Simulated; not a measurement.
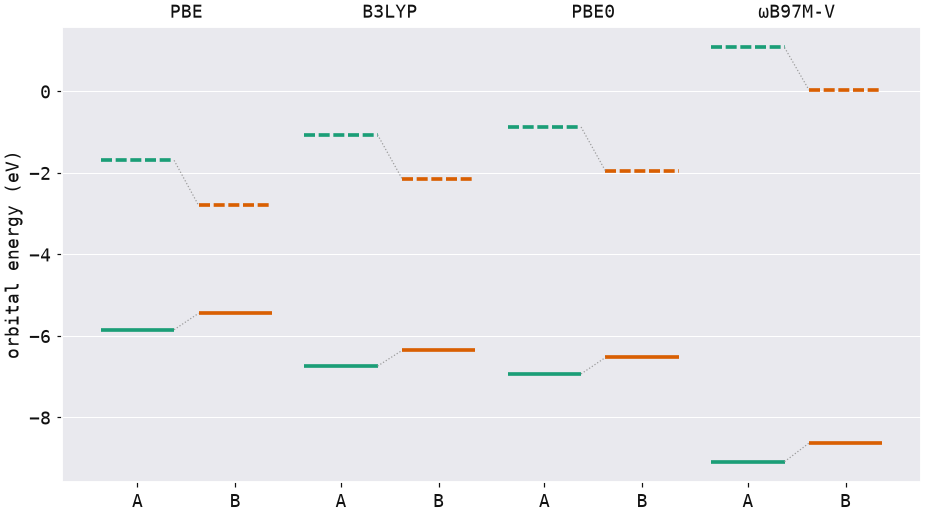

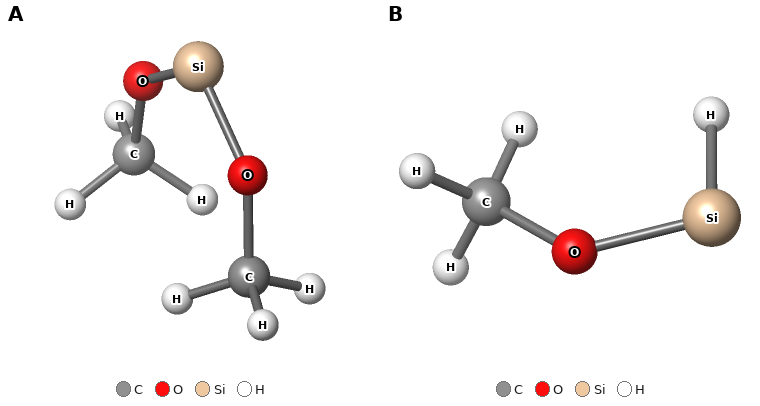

One change: A, C₂H₆O₂Si (SMILES CO[Si]OC), becomes B, CH₄OSi (SMILES CO[SiH]). CH₃O (bound through O) on Si is replaced by H. HOMO (solid) and LUMO (dashed) computed in def2-TZVPP at PBE0-D4/def2-TZVP geometries, both minima by their frequencies, gas phase. Empty levels above zero depend strongly on the basis.

What does the change do to HOMO and LUMO?

PBE: the HOMO rises by 0.40 eV, the LUMO falls by 1.10 eV, and the separation goes from 4.15 to 2.65 eV. B3LYP: the HOMO rises by 0.38 eV, the LUMO falls by 1.08 eV, and the separation goes from 5.67 to 4.22 eV. PBE0: the HOMO rises by 0.40 eV, the LUMO falls by 1.08 eV, and the separation goes from 6.06 to 4.58 eV. ωB97M-V: the HOMO rises by 0.46 eV, the LUMO falls by 1.04 eV, and the separation goes from 10.16 to 8.66 eV.

Do the functionals agree on the effect?

They agree on the direction for both levels; the HOMO shift lies between 0.38 and 0.46 eV and the LUMO shift between −1.10 and −1.04 eV, while the separations themselves differ by up to 6.0 eV between functionals.

Caveats: one conformer of each flexible molecule.
